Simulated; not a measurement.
# WC3: which structure is lowest, part 3 of 4

2 trial structures of WC3 are relaxed, then compared.

DFT PBE, scalar-relativistic, plane waves, PAW. Earlier steps stand in the parts before.

### Step 7. Rough relaxation on the coarse mesh (candidate B)

input.yaml

```yaml
crystal:
  lattice:
    - [-1.6326861066, 1.6326861066, 3.6470390952]
    - [1.6326861066, -1.6326861066, 3.6470390952]
    - [1.6326861066, 1.6326861066, -3.6470390952]
  atoms:
    - { symbol: W, position: [0.0, 0.0, 0.0] }
    - { symbol: C, position: [0.5, 0.5, 0.0] }
    - { symbol: C, position: [0.25, 0.75, 0.5] }
    - { symbol: C, position: [0.75, 0.25, 0.5] }
basis:
  ecutwfc: 420
kpoints:
  mp_grid: { grid: [8, 8, 8] }
hamiltonian:
  xc: pbe
scf:
  occupations: { method: gaussian, width: 0.1 }
  lower_state_search: "off"
output:
  forces: true
  stress: true
  eigenvalues: true
relax:
  adjacent_minimum: "off"
  f_tol: 0.04
  max_steps: 70
  cell: { stress_tol: 0.4 }
```

Started as:

```
> dft run input.yaml --threads 1 --pin off --max-ram 2560MiB --backend cpu --events-out ev --progress --plain --runs-dir out
```

Standard output:

```text
Warning: RAYON_NUM_THREADS=1 ignored (pool sized by the plan → 1); use --threads N
Engine: dft, x86_64-unknown-linux-gnu
Pseudopotentials: kind: paw
Pseudopotential: W, paw, valence charge 14, recommended cutoff 420 eV (normal), W.paw
Pseudopotential: C, paw, valence charge 4, recommended cutoff 420 eV (normal), C.paw
Functional definition: PBE
  parameter kappa = 0.804
  parameter beta = 0.06672455060314922
  exchange = pbe_x(kappa = kappa, mu = beta*pi^2/3)
  correlation = pbe_c(beta = beta)
Crystal: 4 atoms, lattice volume = 38.887 Å³
Basis set: ecut = 420 eV, 769 PW (Γ), exchange–correlation on 60×60×60 points (8 copies of the dense FFT grid, shifted against one another)
Bands: 17, of which v1, the nominal top of the filled ones, is band 13 counted from 1 (12 counted from 0)
Symmetry: 16 space group operations
Space group: I4/mmm (ITA 139), of the structure as read, at distance tolerance 3.4e-5 Å
k-points: 59 of 512
Non-local potential: W, projectors of the file, l = 0: 3, l = 1: 2, l = 2: 2, l = 3: 1
Non-local potential: C, projectors of the file, l = 0: 2, l = 1: 2, l = 2: 1
PAW form: soft (Blöchl's): semilocal exchange-correlation on the pseudo side does not see the compensation charge
PAW one-centre angular grid: W, 590 points (default); XC on 64 Gauss nodes
PAW one-centre angular grid: C, 110 points (default); XC on 64 Gauss nodes
Initial density: superposition of atomic densities (neutral atoms: chi_scale 0, normalization atom), corrected by the library's trained network
Initial wavefunctions: pseudopotential atomic-orbital guess
Functional: x = pbe(κ = 0.804, μ = 0.2195149727645171), c = pbe(β = 0.06672455060314922)
SCF iter   1: F=—  HF=-11128.108183 eV  |F-HF|=—  |Δ(HF+E_count)|=         —  Δρ=9.01e-3  dr2=3.42e-2  ethr=1.77e-3  ⟨swp⟩=5.0  Hψ=4923  notcnv=0
preconditioner: auto → Kerker (q_TF=auto, 2.551 Å⁻¹)  [metal: Δε(μ)=0.013 eV  Ē_g=7.908 eV  σ=0.100 eV  W_gap=0.07  n_scr=10 (ndim 8)  ℏωp=25.3 eV  f_vac=0.000  D(μ)=1.60/eV (n_scr^D=14)]
SCF iter   2: F=—  HF=-11128.105100 eV  |F-HF|=—  |Δ(HF+E_count)|=   3.08e-3  Δρ=3.74e-3  dr2=2.06e-3  ethr=1.32e-4  ⟨swp⟩=1.0  Hψ=1475  notcnv=0
SCF iter   3: F=—  HF=-11128.105655 eV  |F-HF|=—  |Δ(HF+E_count)|=   5.55e-4  Δρ=1.92e-3  dr2=6.26e-4  ethr=7.91e-6  ⟨swp⟩=1.0  Hψ=1006  notcnv=0
SCF iter   4: F=—  HF=-11128.105822 eV  |F-HF|=—  |Δ(HF+E_count)|=   1.68e-4  Δρ=2.61e-4  dr2=2.65e-5  ethr=2.41e-6  ⟨swp⟩=2.4  Hψ=1537  notcnv=0
SCF iter   5: F=—  HF=-11128.105818 eV  |F-HF|=—  |Δ(HF+E_count)|=   4.01e-6  Δρ=9.49e-5  dr2=2.07e-6  ethr=1.02e-7  ⟨swp⟩=2.1  Hψ=1335  notcnv=0
SCF iter   6: F=—  HF=-11128.105819 eV  |F-HF|=—  |Δ(HF+E_count)|=   4.23e-7  Δρ=2.41e-5  dr2=3.76e-7  ethr=7.95e-9  ⟨swp⟩=2.6  Hψ=1525  notcnv=0
SCF iter   7: F=-11128.105819 eV  HF=-11128.105819 eV  |F-HF|=5.93e-9  |Δ(HF+E_count)|=   3.15e-8  Δρ=4.72e-6  dr2=1.05e-8  ethr=3.85e-10  ⟨swp⟩=4.8  Hψ=3449  notcnv=0
SCF 1 converged in 7 iterations: F = -11128.105819 eV  dr2 = 1.05e-8
relax step   1: F+E_penalty+E_count = -11128.10581877 eV  Δ(F+E_penalty+E_count) = +0.000e0 eV  max|allowed force component| = 1.457e-16 eV/Å  Δτ_max = 0.0000 Å  P = -28.888 GPa  Ω = 38.887 Å³  (7 SCF iters, dr2 threshold 1.00e-7 eV, accepted)
Crystal: 4 atoms, lattice volume = 34.928 Å³
Basis set: ecut = 420 eV, 697 PW (Γ), exchange–correlation on 60×60×60 points (8 copies of the dense FFT grid, shifted against one another)
Initial density: handed on by an earlier stage of this run
Initial wavefunctions: those handed on with the density
iter 1 solved again at ethr=7.41e-4 eV; its pass at ethr=3.10e-3 eV (dr2=1.93e-1 eV) is discarded
SCF iter   1: F=—  HF=-11128.723265 eV  |F-HF|=—  |Δ(HF+E_count)|=         —  Δρ=2.10e-2  dr2=1.98e-1  ethr=7.41e-4  ⟨swp⟩=1.0  Hψ=6882  notcnv=0
preconditioner: auto → Kerker (q_TF=auto, 2.597 Å⁻¹)  [metal: Δε(μ)=0.012 eV  Ē_g=8.720 eV  σ=0.100 eV  W_gap=0.07  n_scr=10 (ndim 8)  ℏωp=26.7 eV  f_vac=0.000  D(μ)=1.73/eV (n_scr^D=14)]
SCF iter   2: F=—  HF=-11128.685096 eV  |F-HF|=—  |Δ(HF+E_count)|=   3.82e-2  Δρ=6.68e-3  dr2=1.52e-2  ethr=7.41e-4  ⟨swp⟩=2.0  Hψ=1577  notcnv=0
SCF iter   3: F=—  HF=-11128.681733 eV  |F-HF|=—  |Δ(HF+E_count)|=   3.36e-3  Δρ=3.42e-3  dr2=3.97e-3  ethr=5.85e-5  ⟨swp⟩=1.1  Hψ=1070  notcnv=0
SCF iter   4: F=—  HF=-11128.680621 eV  |F-HF|=—  |Δ(HF+E_count)|=   1.11e-3  Δρ=6.62e-4  dr2=2.07e-4  ethr=1.53e-5  ⟨swp⟩=2.6  Hψ=1562  notcnv=0
SCF iter   5: F=—  HF=-11128.680614 eV  |F-HF|=—  |Δ(HF+E_count)|=   6.44e-6  Δρ=2.84e-4  dr2=1.74e-5  ethr=7.96e-7  ⟨swp⟩=2.3  Hψ=1388  notcnv=0
SCF iter   6: F=—  HF=-11128.680617 eV  |F-HF|=—  |Δ(HF+E_count)|=   2.87e-6  Δρ=4.12e-5  dr2=4.47e-7  ethr=6.68e-8  ⟨swp⟩=2.5  Hψ=1773  notcnv=0
SCF iter   7: F=-11128.680617 eV  HF=-11128.680617 eV  |F-HF|=7.97e-9  |Δ(HF+E_count)|=   9.83e-8  Δρ=7.07e-6  dr2=1.81e-8  ethr=1.54e-9  ⟨swp⟩=5.1  Hψ=4361  notcnv=0
SCF 2 converged in 7 iterations: F = -11128.680617 eV  dr2 = 1.81e-8
relax step   2: F+E_penalty+E_count = -11128.68061745 eV  Δ(F+E_penalty+E_count) = -5.748e-1 eV  max|allowed force component| = 9.714e-17 eV/Å  Δτ_max = 0.0000 Å  P = -5.360 GPa  Ω = 34.928 Å³  energy of the carried Pulay correction = +9.697e-3 eV  (7 SCF iters, dr2 threshold 4.00e-7 eV, accepted)
Crystal: 4 atoms, lattice volume = 34.015 Å³
Basis set: ecut = 420 eV, 649 PW (Γ), exchange–correlation on 60×60×60 points (8 copies of the dense FFT grid, shifted against one another)
iter 1 solved again at ethr=5.33e-4 eV; its pass at ethr=3.10e-3 eV (dr2=1.38e-1 eV) is discarded
SCF iter   1: F=—  HF=-11128.790895 eV  |F-HF|=—  |Δ(HF+E_count)|=         —  Δρ=1.57e-2  dr2=1.40e-1  ethr=5.33e-4  ⟨swp⟩=1.0  Hψ=7182  notcnv=0
preconditioner: auto → Kerker (q_TF=auto, 2.609 Å⁻¹)  [metal: Δε(μ)=0.040 eV  Ē_g=8.960 eV  σ=0.100 eV  W_gap=0.22  n_scr=10 (ndim 8)  ℏωp=27.0 eV  f_vac=0.000  D(μ)=1.28/eV (n_scr^D=10)]
SCF iter   2: F=—  HF=-11128.764365 eV  |F-HF|=—  |Δ(HF+E_count)|=   2.65e-2  Δρ=4.98e-3  dr2=1.07e-2  ethr=5.33e-4  ⟨swp⟩=2.1  Hψ=1490  notcnv=0
preconditioner: auto → none  [insulator: Δε(μ)=0.161 eV  Ē_g=8.955 eV  σ=0.100 eV  W_gap=0.72  n_scr=10 (ndim 8)  ℏωp=27.0 eV  f_vac=0.000  D(μ)=0.82/eV (n_scr^D=2)  ε∞_Penn≈10.1]
SCF iter   3: F=—  HF=-11128.761063 eV  |F-HF|=—  |Δ(HF+E_count)|=   3.30e-3  Δρ=1.42e-3  dr2=4.08e-4  ethr=4.11e-5  ⟨swp⟩=2.4  Hψ=1490  notcnv=0
SCF iter   4: F=—  HF=-11128.761012 eV  |F-HF|=—  |Δ(HF+E_count)|=   5.08e-5  Δρ=2.80e-4  dr2=1.31e-5  ethr=1.57e-6  ⟨swp⟩=2.5  Hψ=1768  notcnv=0
SCF iter   5: F=—  HF=-11128.761011 eV  |F-HF|=—  |Δ(HF+E_count)|=   1.80e-6  Δρ=5.25e-5  dr2=5.15e-7  ethr=5.04e-8  ⟨swp⟩=2.2  Hψ=1501  notcnv=0
SCF iter   6: F=-11128.761011 eV  HF=-11128.761011 eV  |F-HF|=4.40e-10  |Δ(HF+E_count)|=   1.93e-7  Δρ=8.06e-6  dr2=9.22e-9  ethr=1.54e-9  ⟨swp⟩=5.4  Hψ=4478  notcnv=0
SCF 3 converged in 6 iterations: F = -11128.761011 eV  dr2 = 9.22e-9
relax step   3: F+E_penalty+E_count = -11128.76101070 eV  Δ(F+E_penalty+E_count) = -8.039e-2 eV  max|allowed force component| = 2.776e-17 eV/Å  Δτ_max = 0.0000 Å  P = +4.368 GPa  Ω = 34.015 Å³  energy of the carried Pulay correction = +1.246e-2 eV  (6 SCF iters, dr2 threshold 4.00e-7 eV, accepted)
Crystal: 4 atoms, lattice volume = 34.511 Å³
Basis set: ecut = 420 eV, 657 PW (Γ), exchange–correlation on 60×60×60 points (8 copies of the dense FFT grid, shifted against one another)
iter 1 solved again at ethr=6.44e-6 eV; its pass at ethr=3.10e-3 eV (dr2=1.67e-3 eV) is discarded
SCF iter   1: F=—  HF=-11128.768964 eV  |F-HF|=—  |Δ(HF+E_count)|=         —  Δρ=2.26e-3  dr2=1.76e-3  ethr=6.44e-6  ⟨swp⟩=1.7  Hψ=6477  notcnv=0
preconditioner: auto → Kerker (q_TF=auto, 2.603 Å⁻¹)  [metal: Δε(μ)=0.049 eV  Ē_g=8.850 eV  σ=0.100 eV  W_gap=0.27  n_scr=10 (ndim 8)  ℏωp=26.8 eV  f_vac=0.000  D(μ)=1.31/eV (n_scr^D=10)]
SCF iter   2: F=—  HF=-11128.768670 eV  |F-HF|=—  |Δ(HF+E_count)|=   2.95e-4  Δρ=9.91e-4  dr2=2.43e-4  ethr=6.44e-6  ⟨swp⟩=2.2  Hψ=1262  notcnv=0
SCF iter   3: F=—  HF=-11128.768615 eV  |F-HF|=—  |Δ(HF+E_count)|=   5.50e-5  Δρ=3.80e-4  dr2=3.67e-5  ethr=9.36e-7  ⟨swp⟩=1.2  Hψ=1088  notcnv=0
SCF iter   4: F=—  HF=-11128.768609 eV  |F-HF|=—  |Δ(HF+E_count)|=   5.83e-6  Δρ=8.02e-5  dr2=2.35e-6  ethr=1.41e-7  ⟨swp⟩=2.4  Hψ=1470  notcnv=0
SCF iter   5: F=-11128.768609 eV  HF=-11128.768609 eV  |F-HF|=6.03e-8  |Δ(HF+E_count)|=   4.97e-8  Δρ=3.10e-5  dr2=2.83e-7  ethr=1.54e-9  ⟨swp⟩=5.9  Hψ=4609  notcnv=0
SCF 4 converged in 5 iterations: F = -11128.768609 eV  dr2 = 2.83e-7
relax step   4: F+E_penalty+E_count = -11128.76860868 eV  Δ(F+E_penalty+E_count) = -7.598e-3 eV  max|allowed force component| = 8.327e-17 eV/Å  Δτ_max = 0.0000 Å  P = +0.538 GPa  Ω = 34.511 Å³  energy of the carried Pulay correction = +1.131e-2 eV  (5 SCF iters, dr2 threshold 4.00e-7 eV, accepted)
Crystal: 4 atoms, lattice volume = 34.578 Å³
iter 1 solved again at ethr=5.64e-7 eV; its pass at ethr=3.10e-3 eV (dr2=1.47e-4 eV) is discarded
SCF iter   1: F=—  HF=-11128.768573 eV  |F-HF|=—  |Δ(HF+E_count)|=         —  Δρ=5.28e-4  dr2=1.43e-4  ethr=5.64e-7  ⟨swp⟩=2.6  Hψ=6081  notcnv=0
preconditioner: auto → Kerker (q_TF=auto, 2.602 Å⁻¹)  [metal: Δε(μ)=0.064 eV  Ē_g=8.836 eV  σ=0.100 eV  W_gap=0.35  n_scr=10 (ndim 8)  ℏωp=26.8 eV  f_vac=0.000  D(μ)=1.24/eV (n_scr^D=10)]
SCF iter   2: F=—  HF=-11128.768541 eV  |F-HF|=—  |Δ(HF+E_count)|=   3.18e-5  Δρ=1.44e-4  dr2=9.09e-6  ethr=5.52e-7  ⟨swp⟩=2.1  Hψ=1370  notcnv=0
SCF iter   3: F=—  HF=-11128.768539 eV  |F-HF|=—  |Δ(HF+E_count)|=   1.98e-6  Δρ=7.68e-5  dr2=2.20e-6  ethr=3.50e-8  ⟨swp⟩=1.5  Hψ=1199  notcnv=0
SCF iter   4: F=-11128.768539 eV  HF=-11128.768539 eV  |F-HF|=6.48e-8  |Δ(HF+E_count)|=   5.49e-7  Δρ=1.51e-5  dr2=1.15e-7  ethr=1.54e-9  ⟨swp⟩=3.0  Hψ=3999  notcnv=0
SCF 5 converged in 4 iterations: F = -11128.768539 eV  dr2 = 1.15e-7
relax step   5: F+E_penalty+E_count = -11128.76853877 eV  Δ(F+E_penalty+E_count) = +6.991e-5 eV  max|allowed force component| = 2.776e-17 eV/Å  Δτ_max = 0.0000 Å  P = -0.076 GPa  Ω = 34.578 Å³  energy of the carried Pulay correction = +1.114e-2 eV  (4 SCF iters, dr2 threshold 4.00e-7 eV, accepted)
Initial wavefunctions: pseudopotential atomic-orbital guess (no wavefunctions were taken with the density)
iter 1 solved again at ethr=5.09e-8 eV; its pass at ethr=3.10e-3 eV (dr2=1.32e-5 eV) is discarded
SCF iter   1: F=—  HF=-11128.763254 eV  |F-HF|=—  |Δ(HF+E_count)|=         —  Δρ=4.81e-4  dr2=1.04e-5  ethr=5.09e-8  ⟨swp⟩=3.0  Hψ=7393  notcnv=0
preconditioner: auto → Kerker (q_TF=auto, 2.602 Å⁻¹)  [metal: Δε(μ)=0.063 eV  Ē_g=8.837 eV  σ=0.100 eV  W_gap=0.34  n_scr=10 (ndim 8)  ℏωp=26.8 eV  f_vac=0.000  D(μ)=1.25/eV (n_scr^D=10)]
SCF iter   2: F=—  HF=-11128.763268 eV  |F-HF|=—  |Δ(HF+E_count)|=   1.39e-5  Δρ=2.59e-4  dr2=2.80e-6  ethr=4.02e-8  ⟨swp⟩=2.0  Hψ=1534  notcnv=0
SCF iter   3: F=—  HF=-11128.763276 eV  |F-HF|=—  |Δ(HF+E_count)|=   8.12e-6  Δρ=2.64e-5  dr2=1.21e-7  ethr=1.08e-8  ⟨swp⟩=2.0  Hψ=1525  notcnv=0
SCF iter   4: F=—  HF=-11128.763276 eV  |F-HF|=—  |Δ(HF+E_count)|=   3.74e-8  Δρ=5.10e-6  dr2=3.39e-9  ethr=4.64e-10  ⟨swp⟩=2.3  Hψ=1583  notcnv=0
SCF iter   5: F=-11128.763276 eV  HF=-11128.763276 eV  |F-HF|=1.75e-10  |Δ(HF+E_count)|=   1.58e-9  Δρ=7.92e-7  dr2=2.92e-10  ethr=9.85e-12  ⟨swp⟩=4.1  Hψ=3304  notcnv=0
SCF 6 converged in 5 iterations: F = -11128.763276 eV  dr2 = 2.92e-10
relax step   6: F+E_penalty+E_count = -11128.76327635 eV  Δ(F+E_penalty+E_count) = +5.262e-3 eV  max|allowed force component| = 9.021e-17 eV/Å  Δτ_max = 0.0000 Å  P = -0.291 GPa  Ω = 34.578 Å³  stress off target by 4.25e-1 GPa  SCF on the basis re-selected at this cell (its energy is not comparable with the rows above)  (5 SCF iters)
basis re-selected at this cell: Δ(F+E_penalty+E_count) = +5.262e-3 eV, ΔP = -0.215 GPa vs the last step (what re-selecting the basis moved, of the pressure what is left beyond the Pulay correction that the steps carried, after the strain that the cell walked since its last selection, with what the two solves' SCF thresholds leave and, on support functions, any second-order correction that the steps lacked; it is no measure of the basis error at this ecutwfc). This SCF's stress stands 4.25e-1 GPa from its target on what of the cell is left free (relax.cell.stress_tol is 4.00e-1 GPa) and its largest allowed force component is 9.02e-17 eV/Å (relax.f_tol is 4.00e-2 eV/Å): not within both, so this SCF does not close the relaxation
Crystal: 4 atoms, lattice volume = 34.549 Å³
iter 1 solved again at ethr=4.14e-7 eV; its pass at ethr=3.10e-3 eV (dr2=1.08e-4 eV) is discarded
SCF iter   1: F=—  HF=-11128.763466 eV  |F-HF|=—  |Δ(HF+E_count)|=         —  Δρ=4.33e-4  dr2=1.08e-4  ethr=4.14e-7  ⟨swp⟩=2.1  Hψ=6207  notcnv=0
preconditioner: auto → Kerker (q_TF=auto, 2.602 Å⁻¹)  [metal: Δε(μ)=0.049 eV  Ē_g=8.844 eV  σ=0.100 eV  W_gap=0.27  n_scr=10 (ndim 8)  ℏωp=26.8 eV  f_vac=0.000  D(μ)=1.35/eV (n_scr^D=10)]
SCF iter   2: F=—  HF=-11128.763441 eV  |F-HF|=—  |Δ(HF+E_count)|=   2.45e-5  Δρ=1.15e-4  dr2=6.10e-6  ethr=4.14e-7  ⟨swp⟩=2.1  Hψ=1362  notcnv=0
SCF iter   3: F=—  HF=-11128.763440 eV  |F-HF|=—  |Δ(HF+E_count)|=   1.53e-6  Δρ=6.05e-5  dr2=1.33e-6  ethr=1.54e-9  ⟨swp⟩=5.8  Hψ=4708  notcnv=0
SCF iter   4: F=-11128.763439 eV  HF=-11128.763439 eV  |F-HF|=5.14e-8  |Δ(HF+E_count)|=   4.08e-7  Δρ=1.24e-5  dr2=7.17e-8  ethr=1.54e-9  ⟨swp⟩=5.8  Hψ=4486  notcnv=0
SCF 7 converged in 4 iterations: F = -11128.763439 eV  dr2 = 7.17e-8
relax step   7: F+E_penalty+E_count = -11128.76343928 eV  Δ(F+E_penalty+E_count) = -1.629e-4 eV  max|allowed force component| = 4.163e-17 eV/Å  Δτ_max = 0.0000 Å  P = +0.028 GPa  Ω = 34.549 Å³  energy of the carried Pulay correction = +9.198e-5 eV  (4 SCF iters, dr2 threshold 4.00e-7 eV, accepted)
iter 1 solved again at ethr=1.10e-8 eV; its pass at ethr=3.10e-3 eV (dr2=2.86e-6 eV) is discarded
SCF iter   1: F=—  HF=-11128.763345 eV  |F-HF|=—  |Δ(HF+E_count)|=         —  Δρ=1.53e-5  dr2=8.31e-8  ethr=1.10e-8  ⟨swp⟩=3.7  Hψ=7919  notcnv=0
preconditioner: auto → Kerker (q_TF=auto, 2.602 Å⁻¹)  [metal: Δε(μ)=0.050 eV  Ē_g=8.843 eV  σ=0.100 eV  W_gap=0.27  n_scr=10 (ndim 8)  ℏωp=26.8 eV  f_vac=0.000  D(μ)=1.34/eV (n_scr^D=10)]
SCF iter   2: F=—  HF=-11128.763341 eV  |F-HF|=—  |Δ(HF+E_count)|=   3.81e-6  Δρ=6.76e-6  dr2=1.18e-8  ethr=3.20e-10  ⟨swp⟩=2.2  Hψ=1433  notcnv=0
SCF iter   3: F=—  HF=-11128.763341 eV  |F-HF|=—  |Δ(HF+E_count)|=  4.11e-10  Δρ=3.29e-6  dr2=3.44e-9  ethr=9.85e-12  ⟨swp⟩=5.6  Hψ=4010  notcnv=0
SCF iter   4: F=-11128.763341 eV  HF=-11128.763341 eV  |F-HF|=1.82e-12  |Δ(HF+E_count)|=  3.17e-10  Δρ=4.52e-7  dr2=4.11e-11  ethr=9.85e-12  ⟨swp⟩=4.0  Hψ=3283  notcnv=0
SCF 8 converged in 4 iterations: F = -11128.763341 eV  dr2 = 4.11e-11
relax step   8: F+E_penalty+E_count = -11128.76334094 eV  Δ(F+E_penalty+E_count) = +9.834e-5 eV  max|allowed force component| = 6.245e-17 eV/Å  Δτ_max = 0.0000 Å  P = +0.026 GPa  Ω = 34.549 Å³  stress off target by 9.44e-2 GPa  SCF on the basis re-selected at this cell (its energy is not comparable with the rows above)  (4 SCF iters)
basis re-selected at this cell: Δ(F+E_penalty+E_count) = +9.834e-5 eV, ΔP = -0.002 GPa vs the last step (what re-selecting the basis moved, of the pressure what is left beyond the Pulay correction that the steps carried, after the strain that the cell walked since its last selection, with what the two solves' SCF thresholds leave and, on support functions, any second-order correction that the steps lacked; it is no measure of the basis error at this ecutwfc). This SCF's stress stands 9.44e-2 GPa from its target on what of the cell is left free (relax.cell.stress_tol is 4.00e-1 GPa) and its largest allowed force component is 6.25e-17 eV/Å (relax.f_tol is 4.00e-2 eV/Å): within both
SCF converged after 4 iterations
Free energy (F): -11128.763341 eV
Harris-Foulkes:  -11128.763341 eV  (|F-HF|=1.82e-12)
Internal energy: -11128.756661 eV  (E = F + TS)
E sigma→0 (E₀):  -11128.760001 eV
Entropy (-TS):   -0.006680 eV (-1.670 meV/atom)
Fermi energy:    17.459889 eV
--- Per-component energies (eV) ---
  E_band       = -53.497120
  E_kinetic    = 700.511926
  E_local      = -861.081954  (includes V_loc(G=0)·N_el)
  E_nonlocal   = 82.492807
  E_hartree    = 289.538298
  E_xc         = -409.137710
  E_vxc        = -414.936912  (∫ρ·V_xc dr)
  E_paw        = -8855.820071  (= ΣΔE_a)
  E_vpaw       = -139.559400  (= ΣTr[D̂ρ^β])
  E_aug_tail   = -0.000091  (compensation charges beyond the density's cutoff)
  E_ewald      = -2075.259866
  E_smearing   = -0.006680  (= −TS)
  E_closure    = -0.000000  (closes the sum)
  Σ components = -11128.763341   (vs F -11128.763341, Δ=0.00e0)
--- Forces (eV/Å), atoms counted from 1 ---
  atom   1  W      0.00000000     0.00000000     0.00000000
  atom   2  C     -0.00000000     0.00000000    -0.00000000
  atom   3  C     -0.00000000    -0.00000000     0.00000000
  atom   4  C     -0.00000000     0.00000000     0.00000000
  max |Σ_I F_I| component: 8.33e-17 eV/Å
--- Stress (GPa, compression-positive) ---
       -0.007826       0.000000      -0.000000
        0.000000      -0.007826      -0.000000
        0.000000      -0.000000       0.094373
  P = ⅓ Tr σ = 0.0262 GPa (0.262 kbar)
--- Band table (eV; the first three rows and the last of 59) ---
  k-point 0: bands = ["-57.8100", "-22.0133", "-21.9365", "-21.9365", "0.2936", "6.5919", "10.6676", "11.6717", "12.2747", "12.2747", "12.7778", "16.2010", "16.2010", "17.6985", "20.4091", "20.8109", "20.8109"]
  k-point 1: bands = ["-57.8050", "-22.0019", "-21.9920", "-21.9872", "0.8188", "7.0393", "9.9474", "10.0906", "11.5385", "12.7513", "13.0627", "15.6336", "17.1232", "19.6790", "19.7410", "20.4750", "20.7340"]
  k-point 2: bands = ["-57.7928", "-22.1185", "-22.1082", "-21.9749", "2.2341", "7.5548", "8.0594", "9.5887", "11.0470", "11.5397", "12.7819", "16.8756", "18.6842", "18.9948", "19.3035", "20.5031", "20.7580"]
  k-point 58: bands = ["-57.8098", "-22.0423", "-21.9393", "-21.9393", "2.4932", "2.9835", "10.2661", "13.0539", "13.1545", "13.1545", "16.8794", "16.8794", "16.9219", "17.6839", "17.6839", "17.7647", "18.0379"]
--- Relaxed structure (6 steps of the walk, 6 accepted, 2 SCFs on fresh bases) ---
  F+E_penalty+E_count = -11128.76334094 eV   max|allowed force component| = 6.245e-17 eV/Å   (the final SCF, on the basis selected at the relaxed cell)
  cell:  # Å, volume = 34.5489 Å³
    - [-1.5153626395080972, 1.5153626395080972, 3.761329770832163]
    - [1.5153626395080972, -1.5153626395080972, 3.761329770832163]
    - [1.5153626395080972, 1.5153626395080972, -3.761329770832163]
  atoms:
    - { symbol: W, position: [-7.924421104962281e-35, 1.5967253099896657e-34, 1.200343515981823e-34] }
    - { symbol: C, position: [0.5, 0.5, 1.140866831536196e-34] }
    - { symbol: C, position: [0.24999999999999997, 0.75, 0.49999999999999994] }
    - { symbol: C, position: [0.75, 0.24999999999999997, 0.49999999999999994] }
```

Wall time 44 s (1 thread of an x86-64 CPU, shared host); peak memory 0.38 GiB.

The steps of the relaxation:

```csv
step,E - E(step 1) (eV/cell),largest force component (eV/Å),pressure (GPa),volume (Å³)
1,0.0000,0.0000,-28.89,38.89
2,-0.5748,0.0000,-5.36,34.93
3,-0.6552,0.0000,4.37,34.02
4,-0.6628,0.0000,0.54,34.51
5,-0.6627,0.0000,-0.08,34.58
6,-0.6575,0.0000,-0.29,34.58
7,-0.6576,0.0000,0.03,34.55
8,-0.6575,0.0000,0.03,34.55
```

Step 1 is the start. Steps 6, 8 each repeat the geometry before them on a plane-wave basis chosen anew, so the energy can jump there without any move.

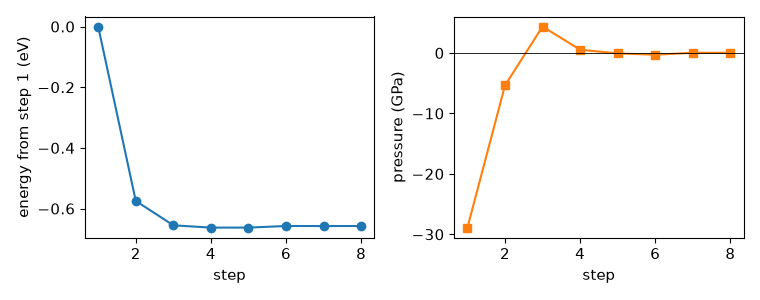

Energy and pressure along the relaxation.

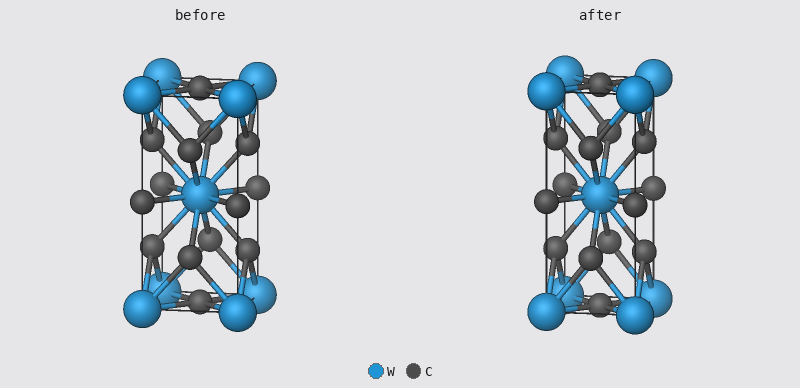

Before and after, at one scale.

Lengths and angles in the start's conventional setting:

|  | before | after | change |
| --- | --- | --- | --- |
| a (Å) | 3.265 | 3.031 | -7.2 % |
| b (Å) | 3.265 | 3.031 | -7.2 % |
| c (Å) | 7.294 | 7.523 | +3.1 % |
| volume (Å³/atom) | 9.72 | 8.64 | -11.2 % |
| shortest distance (Å) | 2.309 | 2.143 | -7.2 % |
| space group (0.01 Å) | I4/mmm | I4/mmm | same |

The run keeps the 16 symmetry operations of the start, so it could not have lowered the symmetry.

[end of part 3 of 4]
